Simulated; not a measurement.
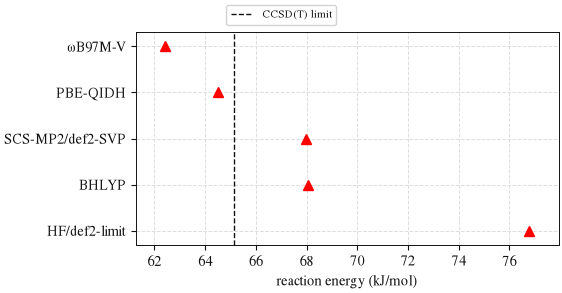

Electronic reaction energy of BSiNH₆O (OBN[SiH3]) + CH₅BO (BOC) → CH₇BOSi (BOC[SiH3]) + BNH₄O (NBO) (SMILES in brackets) at several levels (functionals in def2-TZVPP unless a basis is named), isolated molecules at PBE0-D4 triple-zeta geometries, minima by their frequencies, no zero-point or thermal terms. The line is frozen-core CCSD(T) at the basis limit (MP2 extrapolated from triple and quadruple zeta, plus CCSD(T) less MP2 in a smaller set). PBE-QIDH holds a correlation term that converges slowly with the basis, so part of the distance to the limit is basis error. No dispersion term is added to PBE-QIDH and BHLYP. The distance of SCS-MP2/def2-SVP to the limit includes basis error.

**What do zero-point energy and temperature add?**

Zero-point change −2.0 kJ/mol; at 298.15 K and 1 bar the CCSD(T) limit plus thermal terms gives an enthalpy of reaction of 63.2 and a free energy of 63.2 kJ/mol (harmonic PBE0-D4 modes, ideal gas).

**Give the values.**

```tsv
level	kJ/mol	less CCSD(T) limit
ωB97M-V	62.4	−2.7
PBE-QIDH	64.5	−0.6
SCS-MP2/def2-SVP	68.0	2.8
BHLYP	68.1	2.9
HF/def2-limit	76.8	11.7
CCSD(T) limit	65.1	0.0
```

Known limits of this run: one conformer of each flexible molecule.
